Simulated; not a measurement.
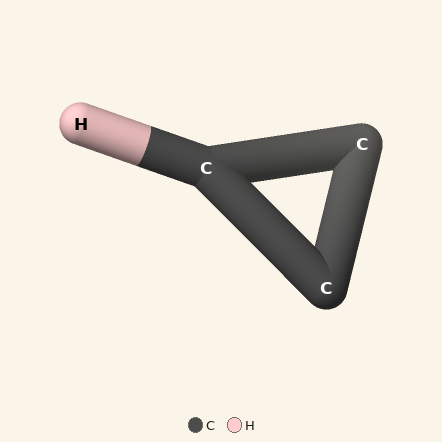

Charge 0, doublet. The geometry was computed by an optimisation with PBE0-D4/def2-TZVP. No frequency run is at hand to confirm it as a minimum. Properties computed with UHF-CCSD(T), frozen core/def2-TZVPP.

Predict the main results.

The species is C₃H.
- ⟨S²⟩ of the determinant: 0.780
- T1 diagnostic: 0.018

Run time: the CCSD(T)/def2-TZVPP run behind this (4 atoms in its input) took 6 s on 2 threads of Arm Neoverse V2. The host was shared with other jobs. The program was a development build.
